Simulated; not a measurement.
# Photoemission of amorphous Ge, part 3 of 6

How wide do site differences make the core lines of amorphous Ge?

DFT, PBEsol, plane-wave PAW, scalar-relativistic; PAW set soft_1.

So far. Step 3 (Dynamics at 2200 K): Beyond half the shortest lattice vector, 4.5 Å, g(r) counts periodic images.

## 4. Dynamics at 1210 K

A short run with the thermostat set to 1210 K, starting from rest and too brief to equilibrate, lets it settle further; the cutoff and mesh are cut down, since only a plausible structure is wanted.

The input, input.yaml:

```yaml
crystal:
  lattice:
    - [8.9779155195, 0.0, 0.0]
    - [0.0, 8.9779155195, 0.0]
    - [0.0, 0.0, 8.9779155195]
  atoms:
    - { symbol: Ge, position: [0.2471257859, 0.553486487, 0.6539636217] }
    - { symbol: Ge, position: [0.0609574834, 0.7587755739, 0.6333470729] }
    - { symbol: Ge, position: [0.0048363184, 0.0274964391, 0.1001848137] }
    - { symbol: Ge, position: [0.4871253711, 0.7616033908, 0.2562585815] }
    - { symbol: Ge, position: [0.6141512258, 0.5772877465, 0.3820664129] }
    - { symbol: Ge, position: [0.4717700389, 1.0764788497, 0.8388280289] }
    - { symbol: Ge, position: [0.5750733703, 0.2844071631, 0.2560660333] }
    - { symbol: Ge, position: [0.5705393875, 0.9083665891, 0.5208998642] }
    - { symbol: Ge, position: [0.7599175595, 0.118803459, -0.116936014] }
    - { symbol: Ge, position: [0.2046099239, 1.1280270748, 0.9382992418] }
    - { symbol: Ge, position: [0.7210254026, 0.6709983443, 0.6828623422] }
    - { symbol: Ge, position: [0.5212035462, 0.4602421273, 0.6083333484] }
    - { symbol: Ge, position: [0.8932337307, 0.4961149637, 0.7776973605] }
    - { symbol: Ge, position: [0.5379000586, 0.3439660863, -0.1516399502] }
    - { symbol: Ge, position: [0.446075864, 0.6534086402, 0.9850870577] }
    - { symbol: Ge, position: [0.2649754517, 0.1282663466, 0.2671530285] }
    - { symbol: Ge, position: [-0.1665369632, 0.3555722057, 0.5519157679] }
    - { symbol: Ge, position: [0.4815394753, 1.0310090558, 0.1257462537] }
    - { symbol: Ge, position: [-0.1604091347, 0.2544723755, 0.1400758695] }
    - { symbol: Ge, position: [1.1368115767, 0.311986416, 0.4914973416] }
    - { symbol: Ge, position: [0.6649373716, -0.1683351609, 0.0929621891] }
    - { symbol: Ge, position: [0.7470088274, 1.0318706385, 0.3156294977] }
    - { symbol: Ge, position: [1.3201713131, 0.8231476643, 0.7033132242] }
    - { symbol: Ge, position: [1.1340828068, -0.0012025812, 0.5110255047] }
    - { symbol: Ge, position: [0.604393838, 0.1600673648, 0.5193169947] }
    - { symbol: Ge, position: [0.3439001342, 0.1978873598, 0.5755430609] }
    - { symbol: Ge, position: [0.8215024843, 0.9699249061, 0.6504948865] }
    - { symbol: Ge, position: [1.0012726278, 1.1835070761, 0.7196457947] }
    - { symbol: Ge, position: [0.7236937334, 0.5548154815, 0.01878134] }
    - { symbol: Ge, position: [0.1253119031, 0.44091738, -0.1310020498] }
kpoints:
  mp_grid: { grid: [1, 1, 1] }
scf:
  occupations: { method: fermi_dirac, width: 0.1 }
  n_extra_bands: 21
hamiltonian:
  xc: pbesol
  pseudopotentials: { kind: paw, paw: { folder: soft_1 }, xc_functional: pbe }
output:
  forces: true
basis:
  ecutwfc: 320
md:
  timestep: 2.5
  n_steps: 396
  ensemble: nvt_langevin
  temperature: 1210
  seed: 0
```

On the command line:

```
$ dft run input.yaml --threads 8 --pin off --max-ram 23552MiB --backend cpu --events-out ev --progress --plain --runs-dir out
```

Numbers of over 12 decimals in the logs are rounded to 6 here.

The program printed:

```text
[...]
Crystal: 30 atoms, lattice volume = 723.647 Å³
Basis set: ecut = 320 eV, 9435 PW (Γ), exchange–correlation on 108×108×108 points (8 copies of the dense FFT grid, shifted against one another)
Bands: 231, of which v1, the nominal top of the filled ones, is band 210 counted from 1 (209 counted from 0)
Symmetry: 1 space group operations
k-points: 1
[...]
SCF iter   1: F=—  HF=-127594.537586 eV  |F-HF|=—  |Δ(HF+E_count)|=         —  Δρ=2.21e-2  dr2=8.11e0  ethr=3.10e-3  ⟨swp⟩=6.0  Hψ=853  notcnv=0
[...]
SCF iter  11: F=-127592.770480 eV  HF=-127592.770480 eV  |F-HF|=2.36e-9  |Δ(HF+E_count)|=   1.24e-8  Δρ=5.72e-7  dr2=4.76e-9  ethr=7.14e-12  ⟨swp⟩=4.0  Hψ=719  notcnv=0
SCF 1 converged in 11 iterations: F = -127592.770480 eV  dr2 = 4.76e-9
[...]
md step     0: t =     0.00 fs  T =     0.0 K  F+E_penalty+E_count = -127592.77048020 eV  E_kin = 0.000000 eV  (11 SCF iters)
[...]
SCF iter   6: F=-127592.813906 eV  HF=-127592.813906 eV  |F-HF|=9.17e-9  |Δ(HF+E_count)|=   2.53e-8  Δρ=9.17e-7  dr2=1.36e-8  ethr=7.14e-12  ⟨swp⟩=3.0  Hψ=753  notcnv=0
SCF 2 converged in 6 iterations: F = -127592.813906 eV  dr2 = 1.36e-8
md step     1: t =     2.50 fs  T =    74.6 K  F+E_penalty+E_count = -127592.81390628 eV  E_kin = 0.289316 eV  (6 SCF iters)
[...]
SCF iter   7: F=-127592.915226 eV  HF=-127592.915226 eV  |F-HF|=5.78e-9  |Δ(HF+E_count)|=   5.84e-9  Δρ=7.45e-7  dr2=8.94e-9  ethr=7.14e-12  ⟨swp⟩=4.0  Hψ=719  notcnv=0
SCF 3 converged in 7 iterations: F = -127592.915226 eV  dr2 = 8.94e-9
md step     2: t =     5.00 fs  T =   153.8 K  F+E_penalty+E_count = -127592.91522575 eV  E_kin = 0.596272 eV  (7 SCF iters)
[... from here on, the SCF cycles and remarks between the steps are left out ...]
md step     3: t =     7.50 fs  T =   235.9 K  F+E_penalty+E_count = -127593.05743689 eV  E_kin = 0.914726 eV  (7 SCF iters)
md step     4: t =    10.00 fs  T =   299.1 K  F+E_penalty+E_count = -127593.24739910 eV  E_kin = 1.159736 eV  (7 SCF iters)
md step     5: t =    12.50 fs  T =   365.9 K  F+E_penalty+E_count = -127593.47505682 eV  E_kin = 1.418738 eV  (6 SCF iters)
md step     6: t =    15.00 fs  T =   489.2 K  F+E_penalty+E_count = -127593.73409602 eV  E_kin = 1.897162 eV  (6 SCF iters)
md step     7: t =    17.50 fs  T =   575.1 K  F+E_penalty+E_count = -127594.01047719 eV  E_kin = 2.230176 eV  (6 SCF iters)
md step     8: t =    20.00 fs  T =   677.8 K  F+E_penalty+E_count = -127594.30303793 eV  E_kin = 2.628210 eV  (6 SCF iters)
md step     9: t =    22.50 fs  T =   787.1 K  F+E_penalty+E_count = -127594.60839975 eV  E_kin = 3.052076 eV  (6 SCF iters)
md step    10: t =    25.00 fs  T =  1020.4 K  F+E_penalty+E_count = -127594.91842425 eV  E_kin = 3.957037 eV  (7 SCF iters)
md step    11: t =    27.50 fs  T =  1025.4 K  F+E_penalty+E_count = -127595.20375078 eV  E_kin = 3.976137 eV  (6 SCF iters)
md step    12: t =    30.00 fs  T =  1013.8 K  F+E_penalty+E_count = -127595.43802330 eV  E_kin = 3.931201 eV  (6 SCF iters)
md step    13: t =    32.50 fs  T =  1036.9 K  F+E_penalty+E_count = -127595.63882142 eV  E_kin = 4.020925 eV  (6 SCF iters)
md step    14: t =    35.00 fs  T =  1073.6 K  F+E_penalty+E_count = -127595.82475374 eV  E_kin = 4.163050 eV  (6 SCF iters)
md step    15: t =    37.50 fs  T =  1129.6 K  F+E_penalty+E_count = -127595.98980960 eV  E_kin = 4.380512 eV  (5 SCF iters)
md step    16: t =    40.00 fs  T =  1075.3 K  F+E_penalty+E_count = -127596.12478199 eV  E_kin = 4.169822 eV  (6 SCF iters)
md step    17: t =    42.50 fs  T =  1190.5 K  F+E_penalty+E_count = -127596.23469498 eV  E_kin = 4.616499 eV  (6 SCF iters)
md step    18: t =    45.00 fs  T =  1144.2 K  F+E_penalty+E_count = -127596.31271227 eV  E_kin = 4.437022 eV  (5 SCF iters)
md step    19: t =    47.50 fs  T =  1202.1 K  F+E_penalty+E_count = -127596.35562939 eV  E_kin = 4.661674 eV  (6 SCF iters)
md step    20: t =    50.00 fs  T =  1217.4 K  F+E_penalty+E_count = -127596.37405841 eV  E_kin = 4.720667 eV  (7 SCF iters)
md step    21: t =    52.50 fs  T =  1192.8 K  F+E_penalty+E_count = -127596.37356513 eV  E_kin = 4.625350 eV  (6 SCF iters)
md step    22: t =    55.00 fs  T =  1260.2 K  F+E_penalty+E_count = -127596.36421425 eV  E_kin = 4.886785 eV  (6 SCF iters)
md step    23: t =    57.50 fs  T =  1228.2 K  F+E_penalty+E_count = -127596.34114147 eV  E_kin = 4.762746 eV  (6 SCF iters)
md step    24: t =    60.00 fs  T =  1151.4 K  F+E_penalty+E_count = -127596.30332830 eV  E_kin = 4.464986 eV  (6 SCF iters)
md step    25: t =    62.50 fs  T =  1158.6 K  F+E_penalty+E_count = -127596.26230410 eV  E_kin = 4.492878 eV  (6 SCF iters)
md step    26: t =    65.00 fs  T =  1112.0 K  F+E_penalty+E_count = -127596.23223153 eV  E_kin = 4.311972 eV  (6 SCF iters)
md step    27: t =    67.50 fs  T =  1144.9 K  F+E_penalty+E_count = -127596.21944883 eV  E_kin = 4.439635 eV  (6 SCF iters)
md step    28: t =    70.00 fs  T =  1166.1 K  F+E_penalty+E_count = -127596.21280641 eV  E_kin = 4.521827 eV  (5 SCF iters)
md step    29: t =    72.50 fs  T =  1129.4 K  F+E_penalty+E_count = -127596.21117509 eV  E_kin = 4.379421 eV  (6 SCF iters)
md step    30: t =    75.00 fs  T =  1134.7 K  F+E_penalty+E_count = -127596.21740204 eV  E_kin = 4.400027 eV  (7 SCF iters)
md step    31: t =    77.50 fs  T =  1134.8 K  F+E_penalty+E_count = -127596.22630105 eV  E_kin = 4.400487 eV  (6 SCF iters)
md step    32: t =    80.00 fs  T =  1137.3 K  F+E_penalty+E_count = -127596.23864174 eV  E_kin = 4.410169 eV  (6 SCF iters)
md step    33: t =    82.50 fs  T =  1125.2 K  F+E_penalty+E_count = -127596.26340189 eV  E_kin = 4.363246 eV  (6 SCF iters)
md step    34: t =    85.00 fs  T =  1155.3 K  F+E_penalty+E_count = -127596.28765207 eV  E_kin = 4.479834 eV  (5 SCF iters)
md step    35: t =    87.50 fs  T =  1244.1 K  F+E_penalty+E_count = -127596.28346595 eV  E_kin = 4.824240 eV  (5 SCF iters)
md step    36: t =    90.00 fs  T =  1215.2 K  F+E_penalty+E_count = -127596.25517409 eV  E_kin = 4.712309 eV  (5 SCF iters)
md step    37: t =    92.50 fs  T =  1204.5 K  F+E_penalty+E_count = -127596.23191489 eV  E_kin = 4.670875 eV  (6 SCF iters)
md step    38: t =    95.00 fs  T =  1111.0 K  F+E_penalty+E_count = -127596.23040261 eV  E_kin = 4.308211 eV  (5 SCF iters)
md step    39: t =    97.50 fs  T =  1017.0 K  F+E_penalty+E_count = -127596.24707200 eV  E_kin = 3.943701 eV  (5 SCF iters)
[...]
md step    78: t =   195.00 fs  T =  1453.9 K  F+E_penalty+E_count = -127596.43356892 eV  E_kin = 5.637983 eV  (6 SCF iters)
md step    79: t =   197.50 fs  T =  1472.6 K  F+E_penalty+E_count = -127596.40399623 eV  E_kin = 5.710497 eV  (6 SCF iters)
md step    80: t =   200.00 fs  T =  1480.8 K  F+E_penalty+E_count = -127596.34452007 eV  E_kin = 5.742210 eV  (8 SCF iters)
md step    81: t =   202.50 fs  T =  1467.5 K  F+E_penalty+E_count = -127596.27337575 eV  E_kin = 5.690699 eV  (6 SCF iters)
md step    82: t =   205.00 fs  T =  1368.9 K  F+E_penalty+E_count = -127596.20031855 eV  E_kin = 5.308133 eV  (6 SCF iters)
md step    83: t =   207.50 fs  T =  1252.3 K  F+E_penalty+E_count = -127596.13318462 eV  E_kin = 4.856070 eV  (6 SCF iters)
md step    84: t =   210.00 fs  T =  1281.2 K  F+E_penalty+E_count = -127596.07530245 eV  E_kin = 4.968285 eV  (6 SCF iters)
md step    85: t =   212.50 fs  T =  1240.6 K  F+E_penalty+E_count = -127596.02281482 eV  E_kin = 4.810608 eV  (6 SCF iters)
md step    86: t =   215.00 fs  T =  1356.2 K  F+E_penalty+E_count = -127595.96365439 eV  E_kin = 5.259051 eV  (5 SCF iters)
md step    87: t =   217.50 fs  T =  1275.3 K  F+E_penalty+E_count = -127595.89417487 eV  E_kin = 4.945252 eV  (5 SCF iters)
md step    88: t =   220.00 fs  T =  1304.8 K  F+E_penalty+E_count = -127595.83160194 eV  E_kin = 5.059905 eV  (6 SCF iters)
SCF iter   1: F=—  HF=-127595.788891 eV  |F-HF|=—  |Δ(HF+E_count)|=         —  Δρ=1.48e-4  dr2=1.31e-4  ethr=4.13e-7  ⟨swp⟩=3.0  Hψ=729  notcnv=0
[...]
SCF iter   6: F=-127595.789207 eV  HF=-127595.789207 eV  |F-HF|=4.80e-9  |Δ(HF+E_count)|=   2.11e-9  Δρ=5.77e-7  dr2=6.78e-9  ethr=7.14e-12  ⟨swp⟩=4.0  Hψ=711  notcnv=0
SCF 90 converged in 6 iterations: F = -127595.789207 eV  dr2 = 6.78e-9
md step    89: t =   222.50 fs  T =  1251.5 K  F+E_penalty+E_count = -127595.78920655 eV  E_kin = 4.853054 eV  (6 SCF iters)
[...]
SCF iter   1: F=—  HF=-127595.766135 eV  |F-HF|=—  |Δ(HF+E_count)|=         —  Δρ=9.92e-4  dr2=5.32e-3  ethr=1.26e-6  ⟨swp⟩=3.0  Hψ=1002  notcnv=0
[...]
```

The job ended after 9.1 min (8 threads of Arm Neoverse V1, shared host; peak memory 0.7 GiB).

The trajectory, sampled:

| time (fs) | T (K) | potential (meV/atom) |
| --- | --- | --- |
| 0.0 | 0 | 0.0 |
| 65.0 | 1112 | -115.4 |
| 132.5 | 1088 | -123.5 |
| 197.5 | 1473 | -121.1 |
| 265.0 | 1038 | -89.1 |
| 330.0 | 1027 | -134.6 |
| 395.0 | 1042 | -110.6 |
| 462.5 | 1384 | -117.2 |
| 527.5 | 1560 | -158.6 |
| 595.0 | 1654 | -201.2 |
| 660.0 | 1318 | -183.4 |
| 725.0 | 1289 | -194.3 |
| 792.5 | 1079 | -240.3 |
| 857.5 | 887 | -208.9 |
| 925.0 | 935 | -215.1 |
| 990.0 | 1014 | -226.1 |

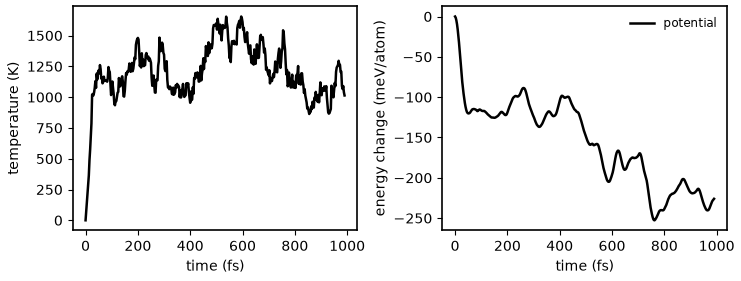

Temperature and energies against time.

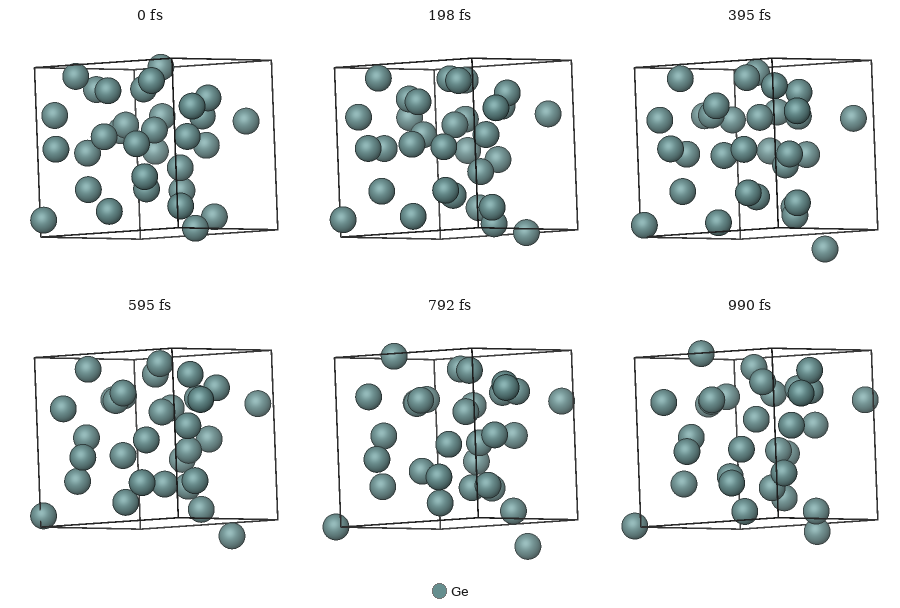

6 frames of the run.

Mean square displacement at the end: Ge 2.4 Å².

Positions (Å) and forces (eV/Å) at 990.0 fs:

```xyz
30
Lattice="8.978 0.000 0.000 0.000 8.978 0.000 0.000 0.000 8.978" Properties=species:S:1:pos:R:3:forces:R:3 pbc="T T T"
Ge    1.469    6.147    6.894   -0.369    0.604    0.222
Ge   -0.659    7.433    6.640    0.688   -0.687   -0.119
Ge   -1.116    0.997    0.129   -0.377    0.239   -0.034
Ge    4.036    7.456    1.415   -0.133   -0.397    0.039
Ge    4.580    6.343    3.880    0.208   -0.964    0.505
Ge    3.997   10.281    6.536    1.351    0.818    0.322
Ge    5.345    4.583    1.842    0.861    1.285   -0.222
Ge    5.617    8.293    5.190    0.189    0.316    1.115
Ge    9.519    2.584   -1.173   -1.346   -0.991   -0.115
Ge    2.582   11.448    9.077    0.504   -0.547    0.486
Ge    6.180    6.084    7.071   -0.558    0.256   -1.021
Ge    4.873    4.040    5.492   -0.199    0.142   -0.273
Ge    8.118    4.509    6.839    0.941   -0.074   -0.621
Ge    6.246    2.833   -1.594   -0.659   -0.476   -0.687
Ge    4.306    4.789    8.277   -0.049   -0.253    0.124
Ge    0.935    2.741    2.263    2.713   -0.402   -0.022
Ge   -0.851    2.685    4.977    0.620    0.962   -0.095
Ge    5.255   11.134    0.563    0.314   -0.296   -0.731
Ge   -1.301    2.468    2.472   -1.892    0.576   -0.224
Ge   10.867    2.242    4.677   -0.356    0.110   -0.596
Ge    5.233   -0.325   -0.421   -0.572    0.612   -1.711
Ge    6.033    8.971    1.999   -0.104   -1.051    1.286
Ge   12.752    7.193    6.956   -0.218    0.138   -0.553
Ge   12.339   -0.238    3.811    0.102   -0.175   -0.540
Ge    5.506    1.718    3.839    0.146    0.429    1.931
Ge    3.913    2.820    2.491   -2.712    0.169    1.278
Ge    7.856    9.807    6.427   -0.851    0.027    0.275
Ge   10.640    9.163    6.511   -0.065   -0.218    0.418
Ge    6.614    6.721    0.562    0.218   -0.493    0.604
Ge    2.189    3.769   -2.397    1.606    0.339   -1.041
```

The pair distribution g(r), Ge–Ge has structure finer than the step of the table below, so its rows give means over 0.25 Å, whole bins alone (the curve runs from 0.0375 to 5.96 Å). Peaks (Å: height): 2.587: 3.44, 2.812: 3.45, 2.962: 2.60, 3.562: 1.19, 4.762: 1.55, 5.137: 1.43, 5.287: 1.44.

From the last frames. The pair distribution g(r), Ge–Ge by r; means over each step:

| r (Å) | pair distribution g(r), Ge–Ge |
| --- | --- |
| 2.00 | 0 |
| 2.25 | 0.362 |
| 2.50 | 1.90 |
| 2.75 | 2.59 |
| 3.00 | 1.83 |
| 3.25 | 0.923 |
| 3.50 | 0.924 |
| 3.75 | 0.717 |
| 4.00 | 0.494 |
| 4.25 | 0.604 |
| 4.50 | 0.932 |
| 4.75 | 1.21 |
| 5.00 | 1.12 |
| 5.25 | 1.17 |
| 5.50 | 1.10 |
| 5.75 | 0.976 |

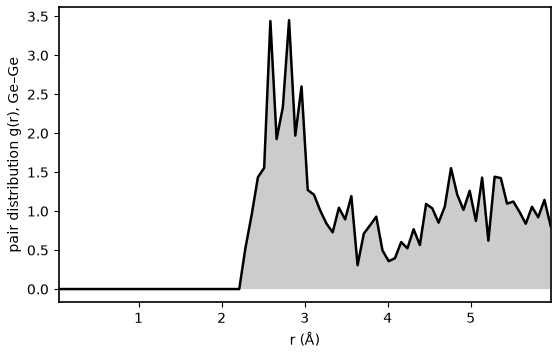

Pair distribution g(r), Ge–Ge against r.

Beyond half the shortest lattice vector, 4.5 Å, g(r) counts periodic images.

A gap read on the k-mesh alone can miss the band edges.

Numbers from this step:

```yaml
free_energy: -127599.5520 eV
energy_at_zero_smearing: -127599.4748 eV
smearing_term_ts: 0.1545 eV
fermi_energy: 7.474 eV
gap_on_the_k_mesh: 0.4777 eV
```

(Part 3 of 6 ends here.)

[Logs are printed without paths, hosts, clocks, repeated set-up lines and the standing remarks that a program may print on its own settings, such as how far it seeks lower states.]

[Hosts, paths, dates, database ids (printed as entryN), source tags and the programs' standing remarks are cut or masked in the printed files.]

[Maps of the electrostatic potential energy from the program leave out the sawtooth potential of an applied field or a dipole correction, so their vacuum need not be flat; work functions include it.]
